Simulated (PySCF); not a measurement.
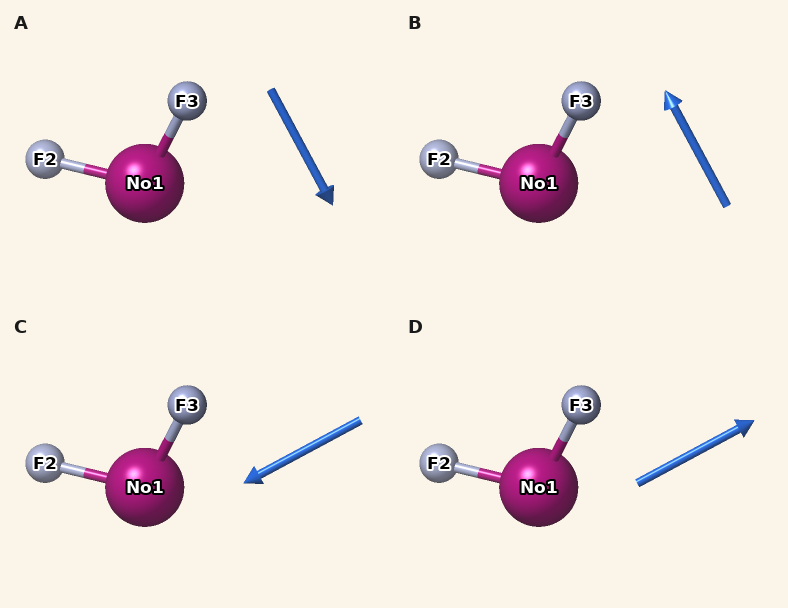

The same molecule four times, each with an arrow. The species is neutral and a spin singlet. Computed geometry: PBE0/RSC97/def2-SVP with core potentials optimisation. Level of theory: RKS-based PBE0, No Stuttgart RSC 1997 with ECP60, F def2-SVP; scalar-relativistic core potentials; density fitting (PySCF 2.14.0).

Which arrow points along the dipole moment, from the negative to the positive end?

A. The dipole moment is 6.38 D; it points from the side of F2, F3 to the side of No1 (the outermost atoms at the two ends).

Cost: the PySCF run behind this (3 atoms in its input) took 31 s of wall time on 4 threads (processor not recorded).
